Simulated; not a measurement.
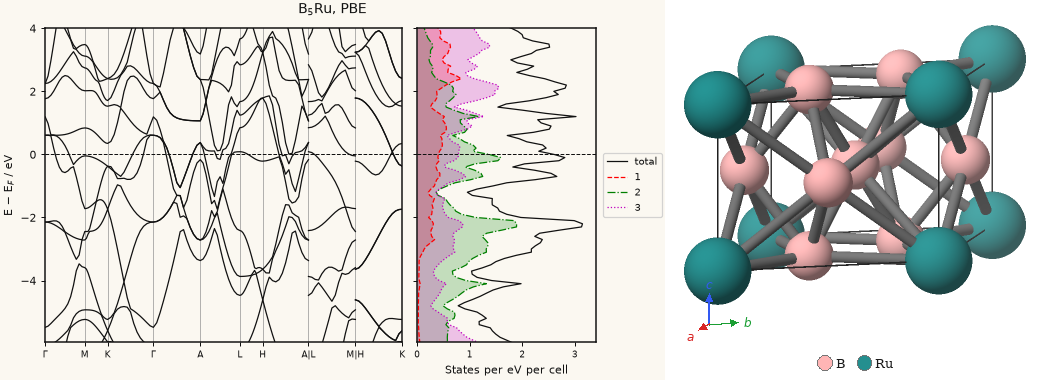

Band structure and density of states, beside the structure. Energies are counted from the Fermi level. The partial curves are projected on Löwdin-orthogonalised atomic shells.

System: B5Ru, space group P6/mmm (No. 191), 6 atoms in the cell; a = 4.10 Å, b = 4.10 Å, c = 3.00 Å, α = 90.00°, β = 90.00°, γ = 120.00°.

Computed with an electronic-structure code: DFT PBE, scalar-relativistic, plane waves, PAW, no spin polarisation, 12×12×12 k mesh, 420 eV cutoff, Gaussian smearing of 0.1 eV.

Q: The numbered curves are projections. Which is which? The candidates: B 2p, B 2s, Ru 4d.

A: 1 is B 2s; 2 is Ru 4d; 3 is B 2p.

Q: Is there a gap at the Fermi level?

A: A metal: bands cross the Fermi level along this path.

The structure is an invented one, so it need not be a known or stable phase.

Timing: the PBE single point behind this (6 atoms in its input) needed 51 s (wall time) on one thread of AMD EPYC 9R45 (Zen 5), with a peak memory of 0.48 GiB. The host was shared, so the time is rough. The program was a development build.
